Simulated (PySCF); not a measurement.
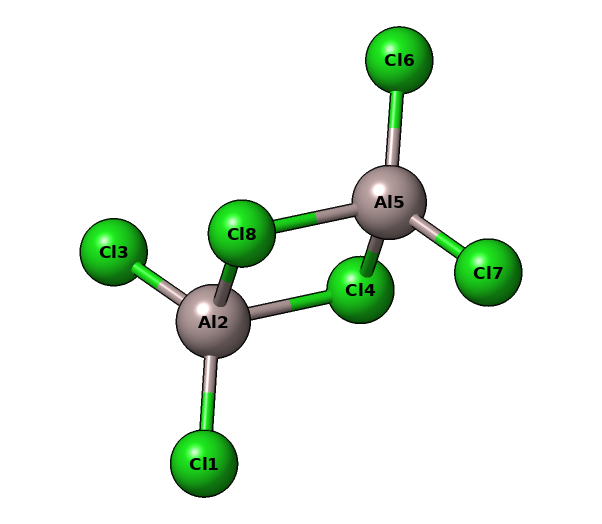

Every bond is drawn as one stick. Computed geometry: PBE0-D3(BJ)/def2-SVP optimisation. No frequency run is at hand to confirm it as a minimum. Method: PBE0/def2-TZVP (PySCF 2.14.0).

List the Mayer bond orders of Cl1–Al2, Al2–Cl3, Al5–Cl6, Al5–Cl7, Al2–Cl4 (one bond of each equivalent set). Atoms whose distances differ by more than 0.02 Å in this geometry are listed apart.

| bond | Mayer order | length (Å) |
| --- | --- | --- |
| Cl1–Al2 | 1.25 | 2.082 |
| Al2–Cl3 | 1.25 | 2.081 |
| Al5–Cl6 | 1.25 | 2.082 |
| Al5–Cl7 | 1.25 | 2.081 |
| Al2–Cl4 | 0.70 | 2.276 |

Cost: the PBE0/def2-TZVP NMR shielding run behind this (8 atoms in its input) took 73 s of wall time on one thread (processor not recorded).
